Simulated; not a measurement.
**Molecular dynamics, with input and output: C₅H₁₅AsSi (part 3 of 3)**

Continued. System: C₅H₁₅AsSi, SMILES CC[As]([SiH3])C(C)C. Method: RKS r2SCAN-d3bj/def2-SVP. The geometry comes from this level: PBE0-D4/def2-TZVP.

Geometry of the input (Å):
```
C  -0.8324  -2.6384  -1.4380
C  -0.1660  -1.8664  -0.3133
As 0.5729  -0.1390  -0.9504
Si -1.4948  0.9858  -1.1498
C  1.1959  0.6337  0.7843
C  0.1535  0.7279  1.8815
C  1.8484  1.9789  0.5108
H  -1.7062  -2.1082  -1.8264
H  -1.1723  -3.6190  -1.0941
H  -0.1479  -2.7970  -2.2746
H  0.6866  -2.4235  0.0851
H  -0.8632  -1.6974  0.5094
H  -1.2934  2.4551  -1.0171
H  -2.0651  0.7202  -2.4979
H  -2.4968  0.5507  -0.1347
H  1.9723  -0.0771  1.0907
H  -0.6274  1.4502  1.6258
H  0.6134  1.0680  2.8162
H  -0.3300  -0.2295  2.0834
H  2.6301  1.9044  -0.2483
H  2.2998  2.3803  1.4239
H  1.1133  2.7102  0.1620
```

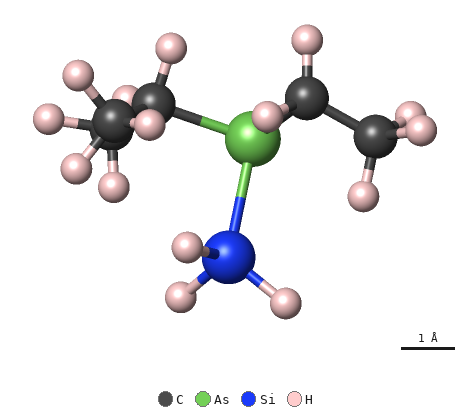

Figure 1. The geometry at step 17 of the log (ball-and-stick view, seen at a tilt).

**Trajectory as extended XYZ, continued**
```
22
Properties=species:S:1:pos:R:3:forces:R:3 step=13 time_fs=13.0 energy=-74129.29338 temperature=901.5
C    -0.8031   -2.5918   -1.4979   -3.2487  -2.2358   1.5785
C    -0.1535   -2.0209   -0.2647    0.2800   0.6755  -0.0495
As    0.5971   -0.1908   -0.9309   -0.1626  -0.7636  -0.0685
Si   -1.4628    1.0258   -1.1279   -0.3231  -0.9648  -1.7508
C     1.2027    0.6542    0.7864   -1.6838   1.6524  -0.5870
C     0.1911    0.8799    1.9157   -2.0071  -3.7889   0.2445
C     1.8130    2.0129    0.4274   -1.1186  -1.6217  -3.5926
H    -1.5300   -1.8297   -1.7764   -0.4212   0.0843  -0.5872
H    -1.5251   -3.6198   -1.3959    2.1776   2.4474   0.0835
H    -0.1425   -2.7236   -2.2949    1.3637  -0.4432  -1.7149
H     0.6730   -2.5896    0.2098   -0.0792   0.0735  -0.3684
H    -0.9325   -1.8906    0.4865   -0.1219   0.2964   0.4937
H    -1.2020    2.4273   -1.3425    0.4306   1.0581  -0.0252
H    -2.4366    0.7561   -2.4007    0.9189  -0.1689   1.5627
H    -1.9607    0.8797    0.2217   -1.0539  -0.1152   0.6174
H     1.8482   -0.1234    1.1175    1.3561  -0.6195   0.5423
H    -0.5185    1.7091    2.0012    0.2633   0.5331  -0.8097
H     0.6756    0.8120    2.8919    0.3817   0.0892   0.3092
H    -0.5338   -0.0914    1.9024    1.3680   1.9948   0.3190
H     2.7244    1.9603   -0.2280   -0.7213   0.1093   0.3227
H     2.0305    2.4579    1.3129    1.0362   2.0228   3.0157
H     0.9553    2.5861   -0.0772    1.3654  -0.3153   0.4647
22
Properties=species:S:1:pos:R:3:forces:R:3 step=14 time_fs=14.0 energy=-74129.18600 temperature=913.5
C    -0.7980   -2.5825   -1.5034   -3.7305  -2.4110   0.9141
C    -0.1561   -2.0370   -0.2617    0.2665   1.0081   0.4250
As    0.6002   -0.1951   -0.9285   -0.2554  -0.6490  -0.1546
Si   -1.4604    1.0306   -1.1255   -0.2205  -0.9050  -0.8780
C     1.1997    0.6610    0.7872   -2.1038   1.9200  -0.5842
C     0.1905    0.8770    1.9181   -2.3980  -3.1645   1.2663
C     1.8173    2.0160    0.4161   -0.7705  -0.8207  -1.6027
H    -1.5496   -1.8080   -1.7911    0.2553  -0.5632  -0.3963
H    -1.5582   -3.6704   -1.4062    2.4287   2.9778   0.0545
H    -0.1205   -2.7587   -2.3041    0.7946  -0.2138  -1.0395
H     0.6978   -2.6046    0.1905   -0.4706   0.2224  -0.3814
H    -0.9262   -1.8369    0.5153    0.3640  -0.1155  -0.0791
H    -1.1996    2.4345   -1.3612    0.4166   0.9385  -0.0196
H    -2.4258    0.7366   -2.3287    0.6139  -0.2221   1.0535
H    -1.9842    0.9021    0.2413   -0.7941  -0.0514   0.1913
H     1.8063   -0.1276    1.1072    1.9750  -1.1432   0.7814
H    -0.4795    1.7712    2.0000    0.6029  -0.2925  -0.7436
H     0.6530    0.7798    2.9390    0.1294   0.2300  -0.6768
H    -0.5795   -0.0955    1.9353    1.6446   2.3762   0.0142
H     2.7576    1.9394   -0.2059   -0.9901   0.2612   0.2916
H     2.0144    2.5083    1.3305    0.6559   1.0310   1.3120
H     0.9431    2.5906   -0.0712    1.5862  -0.4135   0.2517
22
Properties=species:S:1:pos:R:3:forces:R:3 step=15 time_fs=15.0 energy=-74129.06707 temperature=888.0
C    -0.7965   -2.5753   -1.5082   -3.3590  -2.6459  -0.0951
C    -0.1586   -2.0504   -0.2590    0.1618   1.4473   0.7852
As    0.6043   -0.1989   -0.9262   -0.3558  -0.5217  -0.2647
Si   -1.4579    1.0350   -1.1234    0.0993  -0.5716   0.0604
C     1.1946    0.6696    0.7850   -1.9865   1.5623  -0.2383
C     0.1861    0.8717    1.9213   -2.4113  -2.2144   1.9462
C     1.8190    2.0191    0.4024   -0.5126   0.0721   0.6114
H    -1.5629   -1.7907   -1.8065    0.7124  -0.9665  -0.2911
H    -1.5758   -3.6979   -1.4154    2.4525   3.1634   0.0654
H    -0.0869   -2.8027   -2.3221   -0.1593   0.2040   0.0451
H     0.7165   -2.6141    0.1686   -0.6983   0.2724  -0.3114
H    -0.9151   -1.7774    0.5439    0.7561  -0.5751  -0.6217
H    -1.1982    2.4517   -1.3786    0.3594   0.6240   0.0146
H    -2.4079    0.7144   -2.2532    0.1371  -0.3368   0.3581
H    -2.0162    0.9252    0.2551   -0.5362  -0.0097  -0.1513
H     1.7842   -0.1375    1.0975    2.0351  -1.0453   0.7645
H    -0.4316    1.8340    1.9925    0.7691  -1.0603  -0.6179
H     0.6314    0.7488    2.9789    0.0203   0.3961  -1.3981
H    -0.6072   -0.0731    1.9690    1.6074   2.3433  -0.2880
H     2.7757    1.9192   -0.1814   -0.9634   0.3755   0.0912
H     2.0048    2.5759    1.3533    0.3151  -0.1466  -0.4299
H     0.9422    2.5915   -0.0683    1.5567  -0.3665  -0.0347
22
Properties=species:S:1:pos:R:3:forces:R:3 step=16 time_fs=16.0 energy=-74128.96334 temperature=868.1
C    -0.7981   -2.5704   -1.5119   -2.8547  -2.9317  -0.8556
C    -0.1614   -2.0618   -0.2565    0.0297   1.9636   0.8962
As    0.6086   -0.2032   -0.9240   -0.4456  -0.3821  -0.3444
Si   -1.4561    1.0390   -1.1213    0.6050  -0.0179   1.0782
C     1.1872    0.6788    0.7825   -1.2254   0.4159   0.3756
C     0.1781    0.8648    1.9256   -1.9473  -1.1599   2.1904
C     1.8200    2.0226    0.3887   -0.4854   0.5865   2.2964
H    -1.5695   -1.7785   -1.8295    1.0162  -1.2105  -0.1930
H    -1.5710   -3.7016   -1.4263    2.3470   3.2069   0.1127
H    -0.0518   -2.8502   -2.3318   -0.9181   0.6492   0.8322
H     0.7253   -2.6168    0.1470   -0.6919   0.1870  -0.1736
H    -0.8940   -1.7207    0.5662    0.8979  -0.9788  -0.9606
H    -1.1974    2.4770   -1.3959    0.2674   0.1730   0.0732
H    -2.3893    0.6888   -2.1777   -0.5026  -0.5302  -0.4908
H    -2.0561    0.9472    0.2655   -0.2656   0.0242  -0.4474
H     1.7846   -0.1596    1.0937    1.4514  -0.1451   0.4470
H    -0.3721    1.8839    1.9794    0.6515  -1.5155  -0.4473
H     0.6087    0.7247    3.0068    0.0393   0.5074  -1.7853
H    -0.6205   -0.0267    1.9919    1.2557   1.9334  -0.5092
H     2.7803    1.9014   -0.1548   -0.6294   0.4232  -0.2471
H     2.0007    2.6453    1.3676    0.1029  -1.0383  -1.4931
H     0.9525    2.5846   -0.0725    1.3018  -0.1604  -0.3544
22
Properties=species:S:1:pos:R:3:forces:R:3 step=17 time_fs=17.0 energy=-74128.88926 temperature=940.4
C    -0.8013   -2.5682   -1.5154   -2.4288  -3.1497  -1.2276
C    -0.1649   -2.0723   -0.2544   -0.0902   2.5244   0.8151
As    0.6131   -0.2074   -0.9219   -0.5236  -0.2400  -0.3832
Si   -1.4557    1.0418   -1.1184    1.1597   0.6613   1.9509
C     1.1798    0.6891    0.7802   -0.3026  -0.9683   1.0018
C     0.1688    0.8576    1.9301   -0.9386   0.1423   2.1993
C     1.8214    2.0270    0.3762   -0.4662   0.7341   3.5060
H    -1.5677   -1.7735   -1.8552    1.1576  -1.2708  -0.1354
H    -1.5409   -3.6714   -1.4412    2.0991   3.0580   0.2140
H    -0.0256   -2.8957   -2.3268   -1.3019   1.0264   1.1623
H     0.7285   -2.6145    0.1193   -0.4890  -0.0047   0.0373
H    -0.8625   -1.6699    0.5825    0.8486  -1.3133  -1.1268
H    -1.1997    2.5083   -1.4134    0.1561  -0.3480   0.1373
H    -2.3809    0.6553   -2.1047   -1.1549  -0.7659  -1.3075
H    -2.1019    0.9703    0.2694   -0.0076   0.0455  -0.6330
H     1.8025   -0.1878    1.0939    0.6492   0.9853   0.0626
H    -0.3063    1.9190    1.9701    0.3919  -1.7188  -0.2925
H     0.5865    0.7059    3.0258    0.1187   0.5526  -1.9750
H    -0.6238    0.0379    2.0047    0.4634   1.0668  -0.6459
H     2.7770    1.8824   -0.1331   -0.1443   0.4287  -0.5967
H     2.0027    2.7090    1.3712   -0.0340  -1.6383  -2.0463
H     0.9720    2.5712   -0.0832    0.8375   0.1924  -0.7166
22
Properties=species:S:1:pos:R:3:forces:R:3 step=18 time_fs=18.0 energy=-74128.87862 temperature=994.7
C    -0.8052   -2.5686   -1.5213   -1.7453  -3.0793  -1.1339
C    -0.1689   -2.0822   -0.2526   -0.2716   3.0935   0.6142
As    0.6172   -0.2119   -0.9193   -0.5898  -0.1139  -0.4065
Si   -1.4553    1.0440   -1.1146    1.4776   1.1886   2.2887
C     1.1738    0.6992    0.7769    0.3034  -2.0490   1.4538
C     0.1589    0.8502    1.9353    0.8936   1.8356   1.9908
C     1.8226    2.0308    0.3665   -0.1495   0.6099   4.2390
H    -1.5535   -1.7823   -1.8833    1.0558  -1.0372  -0.1778
H    -1.4913   -3.6077   -1.4495    1.5545   2.4390   0.3164
H    -0.0080   -2.9347   -2.3057   -1.3801   1.2732   1.1202
H     0.7248   -2.6108    0.0947   -0.1334  -0.2620   0.2584
H    -0.8270   -1.6274    0.5929    0.6905  -1.5684  -1.1836
H    -1.1974    2.5372   -1.4333    0.0365  -0.8053   0.1928
H    -2.3817    0.6078   -2.0471   -1.5051  -0.9100  -1.7618
H    -2.1518    0.9912    0.2580    0.1927   0.0676  -0.6335
H     1.8259   -0.2091    1.0914    0.0523   1.7759  -0.1814
H    -0.2313    1.9397    1.9659    0.0232  -1.6629  -0.1571
H     0.5726    0.6942    3.0335    0.2058   0.5142  -1.9901
H    -0.6237    0.1156    2.0174   -0.9957  -0.3612  -0.7026
H     2.7720    1.8630   -0.1234    0.2173   0.4184  -0.7813
H     2.0038    2.7595    1.3601   -0.0830  -1.9864  -2.2186
H     1.0034    2.5611   -0.0993    0.1503   0.6199  -1.1461
22
Properties=species:S:1:pos:R:3:forces:R:3 step=19 time_fs=19.0 energy=-74128.93372 temperature=1101.0
C    -0.8097   -2.5715   -1.5314   -0.2996  -2.1507  -0.5368
C    -0.1733   -2.0909   -0.2506   -0.2828   3.4668   0.2447
As    0.6206   -0.2168   -0.9164   -0.6398  -0.0059  -0.4198
Si   -1.4538    1.0465   -1.1102    1.2913   1.3170   2.0104
C     1.1686    0.7081    0.7736    0.5672  -2.7220   1.6780
C     0.1488    0.8429    1.9417    3.3108   3.4358   1.4294
C     1.8240    2.0338    0.3612    0.4096   0.3270   4.3320
H    -1.5246   -1.8079   -1.9197    0.6243  -0.4246  -0.3539
H    -1.4277   -3.5226   -1.4448    0.3161   0.7643   0.4377
H    -0.0015   -2.9628   -2.2705   -1.1428   1.3203   0.7610
H     0.7187   -2.6141    0.0771    0.1435  -0.4351   0.3880
H    -0.7867   -1.5967    0.5954    0.3854  -1.6837  -1.0627
H    -1.1884    2.5570   -1.4547   -0.0792  -1.1191   0.2345
H    -2.3931    0.5476   -2.0099   -1.3250  -0.8130  -1.6821
H    -2.2045    1.0059    0.2356    0.3537   0.1075  -0.5372
H     1.8451   -0.2151    1.0817   -0.2516   2.1328  -0.2483
H    -0.1479    1.9405    1.9606   -0.4619  -1.1973  -0.0183
H     0.5621    0.6910    3.0251    0.3436   0.3567  -1.7165
H    -0.6305    0.1918    2.0256   -2.9558  -1.9709  -0.6541
H     2.7719    1.8442   -0.1229    0.2622   0.4176  -0.7558
H     2.0051    2.7903    1.3227   -0.0652  -2.0748  -1.9788
H     1.0416    2.5604   -0.1222   -0.5041   0.9515  -1.5514
22
Properties=species:S:1:pos:R:3:forces:R:3 step=20 time_fs=20.0 energy=-74128.90578 temperature=1064.7
C    -0.8150   -2.5751   -1.5438    2.2020   0.4174   0.1631
C    -0.1784   -2.0980   -0.2489    0.0950   3.5113  -0.2138
As    0.6241   -0.2215   -0.9134   -0.6858   0.0839  -0.4381
Si   -1.4504    1.0492   -1.1057    0.6711   1.0316   1.2746
C     1.1639    0.7156    0.7709    0.6005  -2.9816   1.7156
C     0.1409    0.8387    1.9489    4.4745   3.4527   0.6183
C     1.8258    2.0373    0.3603    0.8196  -0.0192   3.5548
H    -1.4897   -1.8401   -1.9636    0.0008   0.4017  -0.6385
H    -1.3670   -3.4344   -1.4320   -1.9712  -2.5748   0.7895
H    -0.0027   -2.9782   -2.2284   -0.6755   1.1556   0.2211
H     0.7160   -2.6230    0.0677    0.1621  -0.4452   0.3552
H    -0.7392   -1.5801    0.5938   -0.0880  -1.6033  -0.7420
H    -1.1795    2.5662   -1.4766   -0.1687  -1.2886   0.2482
H    -2.4181    0.4753   -1.9872   -0.6929  -0.4416  -1.1950
H    -2.2521    1.0211    0.2052    0.4581   0.1496  -0.3634
H     1.8550   -0.2000    1.0674   -0.2865   2.1059  -0.1807
H    -0.0642    1.9243    1.9546   -0.9969  -0.2497   0.1012
H     0.5520    0.6953    2.9999    0.5880   0.0729  -1.0483
H    -0.6609    0.2431    2.0261   -3.7715  -2.3763  -0.6498
H     2.7772    1.8246   -0.1277    0.0264   0.4485  -0.5602
H     2.0069    2.8023    1.2601    0.0121  -1.8343  -1.2959
H     1.0791    2.5679   -0.1587   -0.7733   0.9838  -1.7160
```

**Results in brief**

- outcome: finished
- mean temperature over the second half: 920 K
- trajectory: 20 steps, 20 fs
- ensemble: nvt_langevin
- temperature in the input: 1500 K
- time step: 1 fs
- potential energy (last step): −74128.9058 eV
- mean-field energy (last step): −74128.7109 eV
- dispersion energy (last step): −0.1949 eV
- SCF solution under orbital rotations (last step): stable
- largest force (length of the vector) (last step): 5.685 eV/Å
- dipole moment (last step): 1.31 D
- hardware: 4 CPU threads and a GPU, shared host
- wall time: 29 s (CPU time 53 s)
- peak memory: 0.86 GiB

**Notes**

The program warns: the dispersion correction has no parameters fitted for this combination and takes those fitted for r2SCAN with other terms. So short a trajectory is not equilibrated. The logged temperature at the start can lie below the typed one, since it is counted over all degrees of freedom. The mean temperature stays far from the 1500 K of the thermostat over the second half: the run isn't equilibrated.

Hardware used: one NVIDIA H100 GPU, with 4 threads of AMD EPYC 7R13. The machine and GPU were shared with other jobs. The program was a development build.
